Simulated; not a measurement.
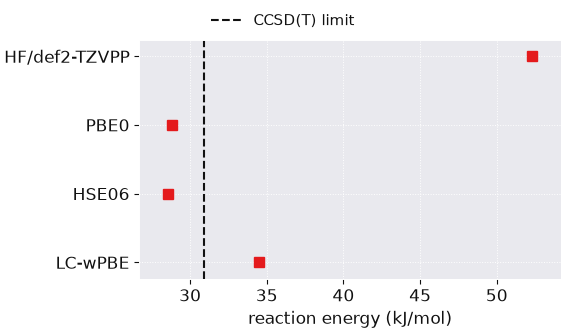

Electronic reaction energy of CH₆OSSi (O[SiH2]CS) + H₂S (S) → CH₆S₂Si (SC[SiH2]S) + H₂O (O) (SMILES in brackets) at several levels (functionals in def2-TZVPP unless a basis is named), isolated molecules at PBE0-D4 triple-zeta geometries, minima by their frequencies, no zero-point or thermal terms. The line is frozen-core CCSD(T) at the basis limit (MP2 extrapolated from triple and quadruple zeta, plus CCSD(T) less MP2 in a smaller set). The limit lies 5.4 kJ/mol from CCSD(T)/def2-TZVPP, so the line itself is uncertain by a part of that.

> What range do the values span, the line included?

From 28.6 kJ/mol (HSE06) to 52.3 kJ/mol (HF/def2-TZVPP).

> Give the values.

| level | kJ/mol | less CCSD(T) limit |
| --- | --- | --- |
| HF/def2-TZVPP | 52.3 | 21.4 |
| PBE0 | 28.8 | −2.1 |
| HSE06 | 28.6 | −2.3 |
| LC-wPBE | 34.5 | 3.6 |
| CCSD(T) limit | 30.9 | 0.0 |

Caveats: one conformer of each flexible molecule.
